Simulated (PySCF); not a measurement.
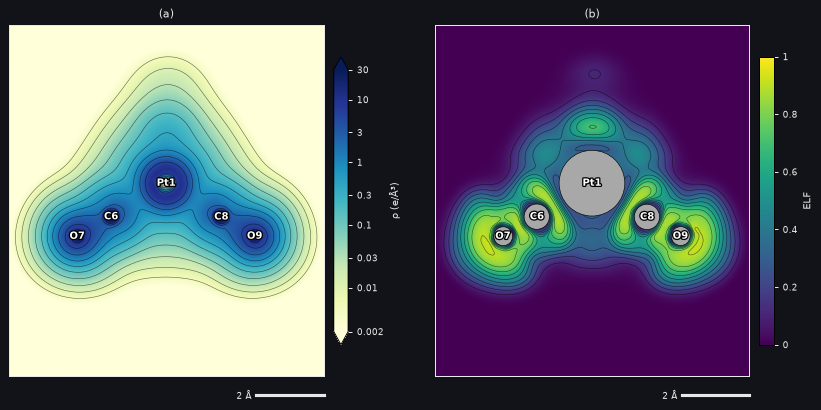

*C4H3O3Pt (charge −1). (a) electron density; (b) electron localisation function on the plane of atoms C6, Pt1 and C8. Grey discs cover the atomic cores in the ELF map.*

Geometry: PBE0-D3(BJ)/def2-SVP; core potentials replace the inner electrons of Pt.

Level of theory: CAM-B3LYP/def2-SVPD, SCF density, gas phase, scalar-relativistic core potentials on the heavy atoms in PySCF 2.14.0.

Input

```
{"job": {"kind": "uv", "xc": "CAM-B3LYP", "basis": "def2-SVPD", "ip": false, "nstates": 10}, "charge": -1, "multiplicity": 1}
Pt     0.034517    -0.008836    -0.682439
C     -0.020297    -0.005240     1.539566
H     -1.055390     0.075908     1.906973
H      0.552891     0.842872     1.945982
H      0.413204    -0.932856     1.945644
C      1.934844    -0.013091    -0.988314
O      3.088704    -0.013033    -1.099656
C     -0.913588     1.619972    -1.061364
O     -1.505725     2.605015    -1.211916
C     -0.918146    -1.636531    -1.055973
O     -1.512955    -2.619681    -1.207614
```

Command:

```sh
OMP_NUM_THREADS=1 python probes_run.py task.json out
```

What do the fields say about this system?

- The plane passes through Pt, C and O nuclei.
- C–O (1.16 Å): the density is about 3.8 e/Å³ at the midpoint; the ELF peaks at about 0.90 between the atoms; a short, multiple covalent bond.
- C–Pt (1.92 Å): ρ at the midpoint is about 1.2 e/Å³; the ELF peaks at about 0.85 in the valence shell of C, 0.6 Å from its nucleus, and drops to about 0.25 between the two atoms.
- The ELF also peaks beside O9 and O7, away from the bonds: lone-pair regions.

Cost: the TDDFT CAM-B3LYP/def2-SVPD run behind this (11 atoms in its input) needed 76 s of wall time on one thread of AMD EPYC 7R43, with a peak memory of 1.1 GiB. The host was shared with other jobs, which can slow a run.
